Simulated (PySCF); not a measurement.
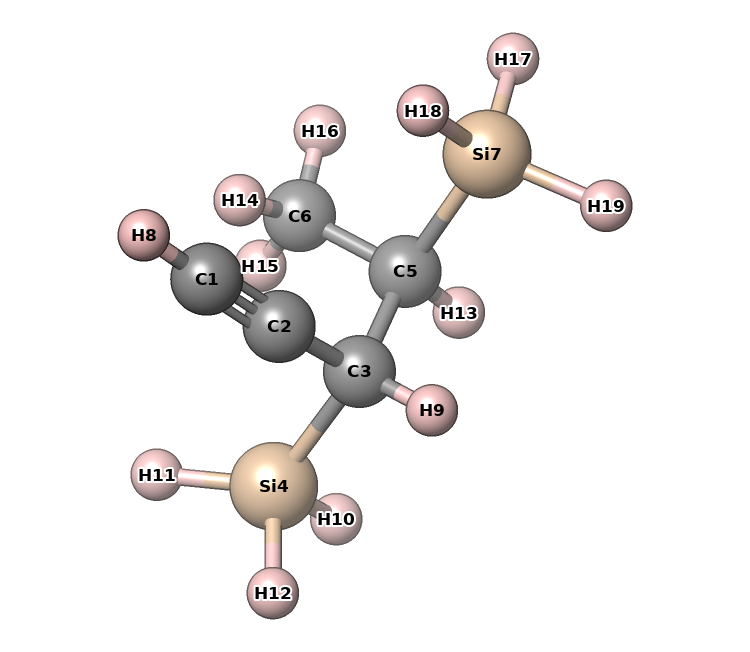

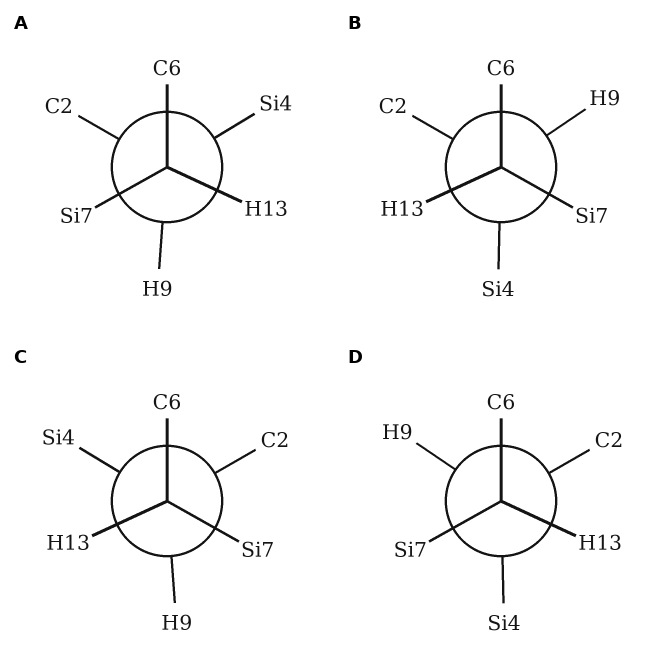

Depth is shown by fading: the farther an atom, the more it takes the colour of the background. Bonds that would overlap in a projection are set slightly apart. Geometry: a frame of a GFN2-xTB molecular-dynamics simulation, not a minimum.

**Which Newman projection shows the view along C5–C3, with C5 in front?**

A. The torsion angle Si7–C5–C3–Si4 is 178°, antiperiplanar (anti).

The PBE0/pcSseg-1 NMR shielding run behind this (19 atoms in its input) took 37 s of wall time on one thread of Arm Neoverse V1, with a peak memory of 0.78 GiB. The host was shared with other jobs, which can slow a run.
